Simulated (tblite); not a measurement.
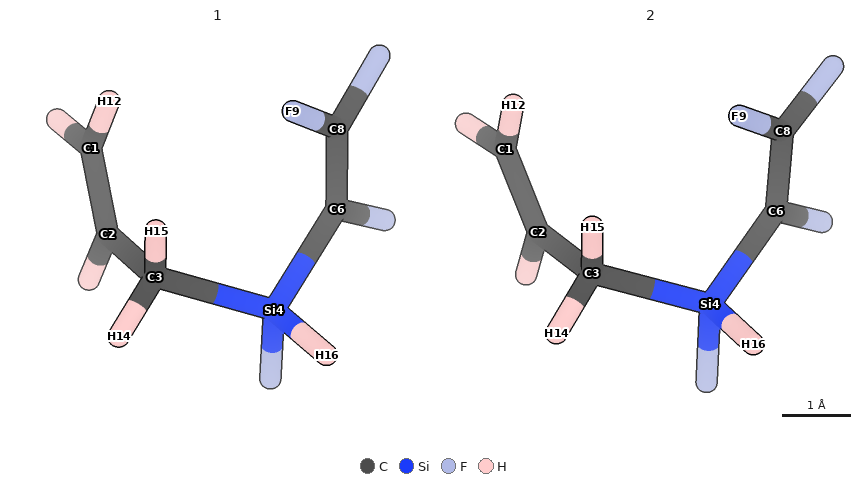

Two geometries of C$_{5}$H$_{6}$F$_{4}$Si, drawn at one scale. One is the start of a relaxation, the other its converged end. The picture is a stick view, seen face on.

Method: tblite 0.8.0, GFN2-xTB geometry optimisation, gas phase. 

> Which geometry has the lower energy?

Structure 1 is the relaxed one. The atom that moves furthest after the best rigid fit is an H atom (0.45 Å). By element the largest moves are H 0.45 Å, F 0.35 Å, C 0.28 Å, Si 0.11 Å. Near-neighbour distances that change, for instance: C–Si 1.816 → 1.902 Å, H–Si 1.505 → 1.453 Å, C–Si 1.870 → 1.901 Å, C–C 1.526 → 1.499 Å. Among the angles between lasting bonds that change: F–C–F 119.7° → 110.1°, C–C–F 119.4° → 127.7°, C–Si–H 108.7° → 116.8°. Over 93 geometry steps the energy falls by 7.21 kcal/mol.

Timing: the GFN2-xTB geometry optimisation behind this (16 atoms in its input) needed 1.2 s of wall time on one thread of Arm Neoverse N1, with a peak memory of 0.18 GiB. The host was shared, so the time is rough.
